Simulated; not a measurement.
# Calculations on BH4SOF

Part 1: Relaxation

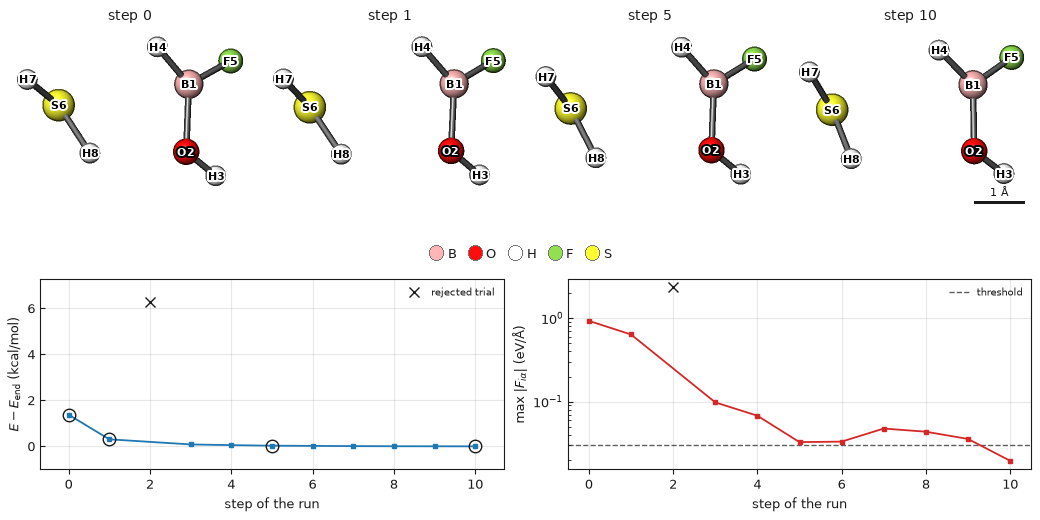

Frames of a relaxation of BH₄SOF, marked on the history of the run. A ball-and-stick model, seen at a tilt.

The run was meant to prepare an end point of a later path (reaction) calculation, from a guessed geometry; whether the relaxed structure still is that end point isn't judged here.

Method: RKS PBE0-D4/def2-SVP.

Input
```yaml
crystal:
  periodic: [false, false, false]
  atoms:
    - { symbol: B, position_ang: [-0.01692, -0.20898, 0.176874] }
    - { symbol: O, position_ang: [-0.263141, -0.59986, 1.475718] }
    - { symbol: H, position_ang: [-1.198782, -0.798023, 1.610355] }
    - { symbol: H, position_ang: [1.109005, 0.016622, -0.175198] }
    - { symbol: F, position_ang: [-1.015278, -0.203221, -0.698022] }
    - { symbol: S, position_ang: [-0.04036, 2.675741, 1.294518] }
    - { symbol: H, position_ang: [1.304698, 2.615811, 1.213869] }
    - { symbol: H, position_ang: [-0.099524, 1.530209, 2.057588] }
basis:
  gaussian: { orbitals: def2-SVP }
hamiltonian:
  xc: pbe0
  dispersion: d4
relax:
  f_tol: 0.03
  max_steps: 50
```

Command:
```bash
dft run input.yaml --threads 1 --pin off --max-ram 2048MiB --backend cpu --events-out ev --progress --plain --runs-dir out
```

Describe the path.

Answer. After 9 accepted moves (10 points after the start) the energy has fallen by 1.38 kcal/mol. The largest force component goes from 0.93 to 0.02 eV/Å. The line search rejected the trial step at point 2 of the run, counted from 0. The atom that moves furthest after the best rigid fit is H8 (0.39 Å). By element the largest moves are H 0.39 Å, S 0.17 Å, O 0.16 Å, B 0.10 Å, F 0.08 Å. Among the contacts that change: B1–O2 1.379 → 1.348 Å, S6–H8 1.378 → 1.350 Å. The run took 39 s on 1 thread of Intel(R) Xeon(R) Platinum 8259CL CPU @ 2.50GHz (Skylake/Cascade Lake), on a shared host, peak memory 0.17 GiB. From step 0 to 1: S and H atoms move most (0.19 Å), energy −1.07 kcal/mol. From step 1 to 5: H8 moves most (0.13 Å), energy −0.28 kcal/mol. From step 5 to 10: H7 moves most (0.13 Å), energy −0.03 kcal/mol.

```csv
step,"E − E(0), kcal/mol","largest force component, eV/Å",note
0,0.00,0.9300,
1,-1.07,0.6393,
2,4.91,2.3419,rejected
3,-1.29,0.0981,
4,-1.32,0.0678,
5,-1.35,0.0327,
6,-1.36,0.0332,
7,-1.37,0.0476,
8,-1.37,0.0436,
9,-1.37,0.0357,
10,-1.38,0.0195,
```

Limits of the set-up: the start holds two separate molecules, 2.2 Å apart at their closest, whose relative position is a soft coordinate.

Part 2: Relaxation

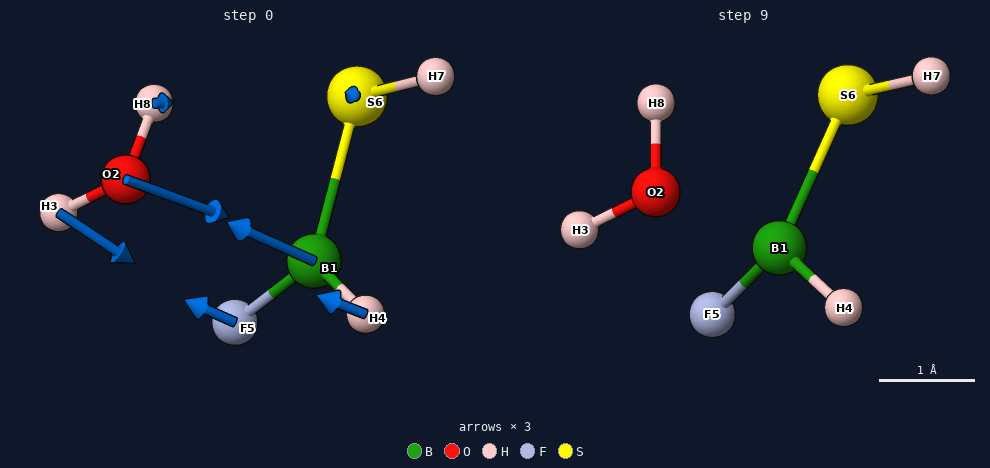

The structure of BH4SOF before (left) and after (right) a relaxation, at one scale. The blue arrows give the displacements, 3 times their true length.

The picture is a ball-and-stick view, seen at a tilt.

The run was meant to prepare an end point of a later path (reaction) calculation, from a guessed geometry; whether the relaxed structure still is that end point isn't judged here.

Theory: RKS PBE0-D4/def2-SVP. Set-up: no spin polarisation; force threshold 0.03 eV/Å; at most 50 steps.

Summarise the run.

Answer. The atom that moves furthest after the best rigid fit is O2 (0.48 Å). Largest moves by element: O 0.48 Å, B 0.40 Å, H 0.34 Å, F 0.22 Å, S 0.06 Å. Some distances before and after: B1–O2 2.604 → 1.730 Å, B1–F5 1.323 → 1.366 Å, B1–S6 1.865 → 1.891 Å, O2–H8 0.984 → 0.976 Å. Bond angles that change, for instance: H4–B1–S6 122.2° → 117.5°, H4–B1–F5 121.2° → 117.6°, H3–O2–H8 103.3° → 106.8°. Over 8 accepted moves (9 points after the start) the energy falls by 4.99 kcal/mol. Largest force component: 0.84 eV/Å at the start, 0.016 eV/Å at the end. The line search rejected the trial step at point 1 of the run, counted from 0.

Limits of the set-up: the start holds two separate molecules, 2.6 Å apart at their closest, whose relative position is a soft coordinate.

Part 3: Path

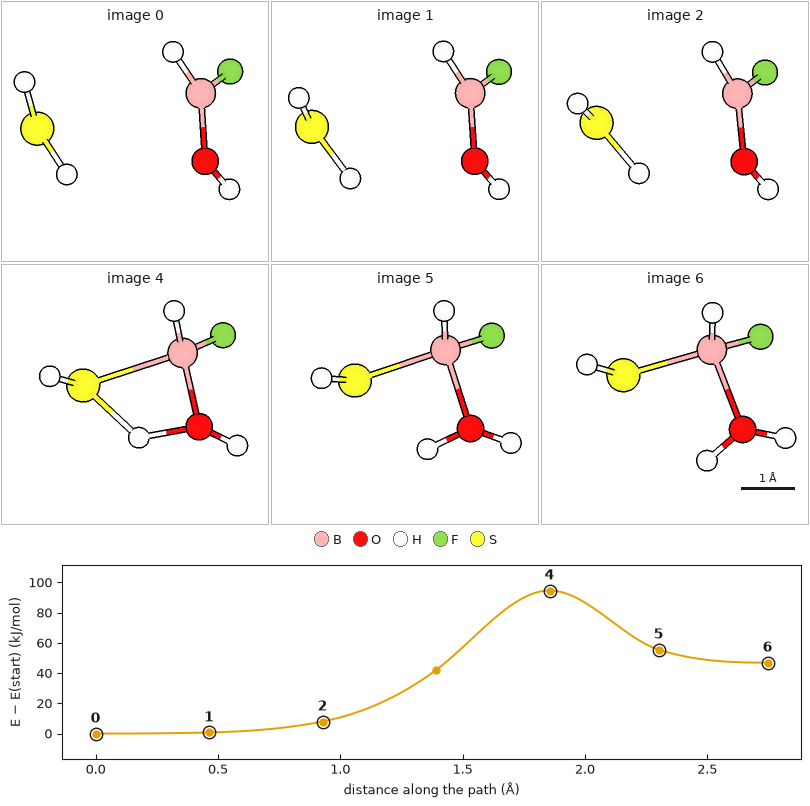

A search for the minimum-energy path of BH4SOF, made up at the start of BH₂OF and H$_{2}$S by the nudged elastic band. Images are numbered from 0 (start) to 6 (end). The picture is a ball-and-stick view, seen face on.

The calculation used RKS PBE0-D4/def2-SVP. Settings: 5 movable images; climbing image; force threshold 0.05 eV/Å; iteration limit 59; starting path through a guess of the saddle point.

> Read off the barrier and say what moves.

The highest point, image 4, lies 94.7 kJ/mol above the start and 47.7 kJ/mol above the end; the end is at +46.9 kJ/mol relative to the start. Breaking: H–S (1.35 → 2.46 Å). Forming: B–S (3.34 → 1.89 Å), H–O (2.70 → 0.98 Å). The band is converged. At the top, the vibrational analysis gives one imaginary mode (1131i cm⁻¹), as a transition state must have.

Limits of the set-up: the start holds two separate molecules, 2.7 Å apart at their closest, whose relative position is a soft coordinate.

The run took 4.4 min on 1 thread of Intel(R) Xeon(R) Platinum 8259CL CPU @ 2.50GHz (Skylake/Cascade Lake), on a shared host, peak memory 0.17 GiB.
